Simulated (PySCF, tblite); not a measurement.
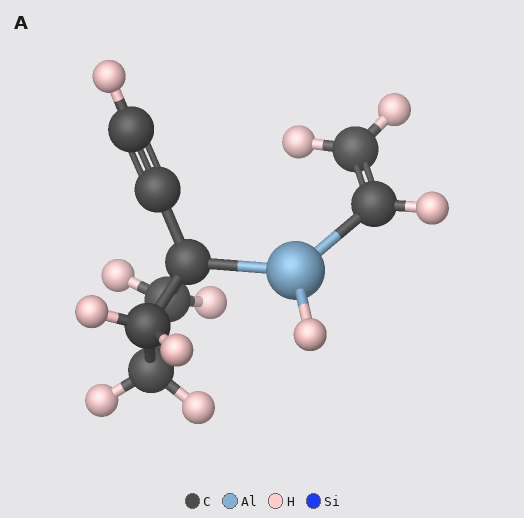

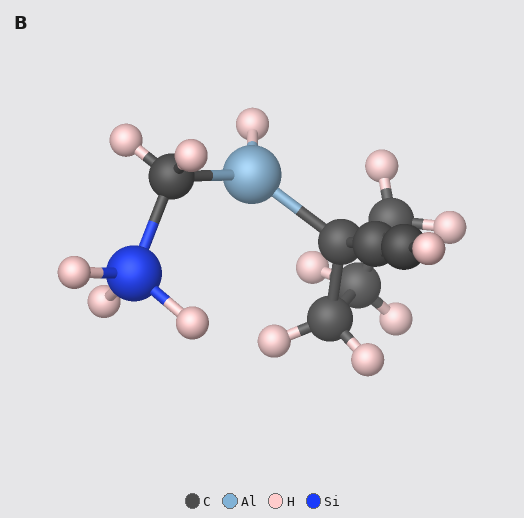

Two related species, optimised with GFN2-xTB; properties computed with PySCF 2.14.0. Both: charge 0, singlet.

### Identify both.

A is C8H11Al, B is C7H13AlSi.

Compare them. With PBE0/pcSseg-1: dipole moment (D), HOMO–LUMO gap (eV), HOMO energy (Kohn–Sham orbital) (eV), shielding of Al (ppm), Hirshfeld charge of Al (e), IAO charge of Al (e). With GFN2-xTB: mean Al–C length (Å), mean Al–H length (Å).

| quantity | A | B |
| --- | --- | --- |
| dipole moment (D) | 0.78 | 0.73 |
| HOMO–LUMO gap (eV) | 5.07 | 5.26 |
| HOMO energy (Kohn–Sham orbital) (eV) | −6.69 | −6.67 |
| shielding of Al (ppm) | 305.6 | 279.3 |
| Hirshfeld charge of Al (e) | 0.54 | 0.55 |
| IAO charge of Al (e) | 0.87 | 0.91 |
| mean Al–C length (Å) | 2.005 | 2.006 |
| mean Al–H length (Å) | 1.553 | 1.554 |

Each is one conformer, and GFN2-xTB frequency runs at these geometries show minima.

The geometry is semi-empirical. Around Al, Si such bond lengths and angles can be off by a tenth of an ångström or more and by several degrees, and values that hang on the shape move with them.

Wall time of the runs with 20 to 22 atoms in the input: PBE0/pcSseg-1 NMR shielding in PySCF (2 runs), 78 s to 2 min each. They ran on one thread of Arm Neoverse N1. Each time covers all that its run computed. The hosts were shared with other jobs.
